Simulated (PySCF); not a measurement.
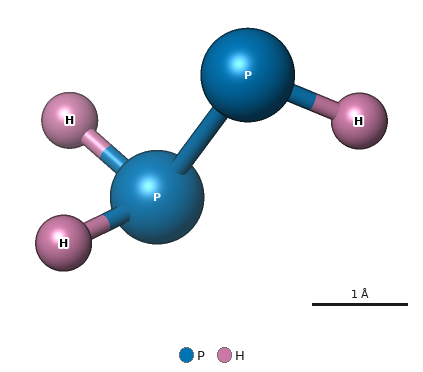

*The input geometry (ball-and-stick view, seen at a tilt).*

Bond lengths as drawn: H–P 1.33 to 1.36 Å and P–P 2.02 Å.

**P2H3 (charge −1): NMR shielding calculation**

System: P2H3, charge −1, SMILES [PH-]P.
Method: GIAO CAM-B3LYP/IGLO-III NMR shielding, non-relativistic, gas phase (PySCF 2.14.0).

Some settings of this run were made unusual or wrong on purpose. The geometry comes from this level: GFN2-xTB, altered.

Input file
```
{"job": {"kind": "nmr", "xc": "CAM-B3LYP", "basis": "IGLO-III", "pop": false, "scf": {"max_cycle": 76}}, "charge": -1, "multiplicity": 1}
P      1.115454    -0.319314     0.646505
P     -0.490037     0.188255    -0.476532
H      1.908396    -0.190196    -0.411636
H     -1.126498     1.075414     0.331549
H     -1.398951    -0.751392    -0.106554
```

The first line tells a small driver script what to run in PySCF; the rest is the geometry in Å.

Machine: 1 CPU thread, shared host.

Run as:
```bash
OMP_NUM_THREADS=1 python <driver script> task.json out
```

What the program printed
```
final grid: 39968 points
cycle   1  E = -684.4812255832  dE =  7.296e-02  |g| = 3.212e-01  |ddm| = 1.837e+00
cycle   2  E = -684.5041296316  dE = -2.290e-02  |g| = 2.212e-01  |ddm| = 8.581e-01
cycle   3  E = -684.5180730691  dE = -1.394e-02  |g| = 4.128e-02  |ddm| = 3.042e-01
cycle   4  E = -684.5182933005  dE = -2.202e-04  |g| = 6.530e-03  |ddm| = 3.439e-02
cycle   5  E = -684.5183120647  dE = -1.876e-05  |g| = 4.147e-03  |ddm| = 1.856e-02
cycle   6  E = -684.5183164629  dE = -4.398e-06  |g| = 5.918e-04  |ddm| = 6.042e-03
cycle   7  E = -684.5183166989  dE = -2.360e-07  |g| = 1.728e-04  |ddm| = 2.573e-03
cycle   8  E = -684.5183167130  dE = -1.414e-08  |g| = 4.165e-05  |ddm| = 5.819e-04
cycle   9  E = -684.5183167147  dE = -1.629e-09  |g| = 1.147e-05  |ddm| = 2.819e-04
cycle  10  E = -684.5183167147  dE = -8.072e-11  |g| = 4.506e-06  |ddm| = 5.327e-05
converged SCF energy = -684.5183167147

GIAO shielding tensors (ppm)
atom      isotropic    diamagn.    paramagn.     s11        s22        s33       span
  0 P      708.528     974.075    -265.547    592.889    651.323    881.373    288.484
  1 P      520.147     972.983    -452.837    284.424    611.120    664.896    380.472
  2 H       34.617      35.056      -0.439     26.623     33.331     43.898     17.275
  3 H       29.308      32.818      -3.510     21.318     28.844     37.762     16.444
  4 H       29.295      32.809      -3.515     21.277     28.815     37.793     16.516
```

What the run reported

```csv
quantity,value
outcome,converged
total energy,−684.518317 hartree
HOMO,−0.19 eV
LUMO,6.64 eV
"isotropic shielding, P",520.1 to 708.5 ppm
"isotropic shielding, H",29.3 to 34.6 ppm
wall time,3.8 s
peak memory,0.5 GiB
```

Some settings of this run were drawn to be unusual or wrong. It converged; results that depend on the unusual settings are not reference values.

Hardware: one thread of Arm Neoverse V1. The machine was shared with other jobs.
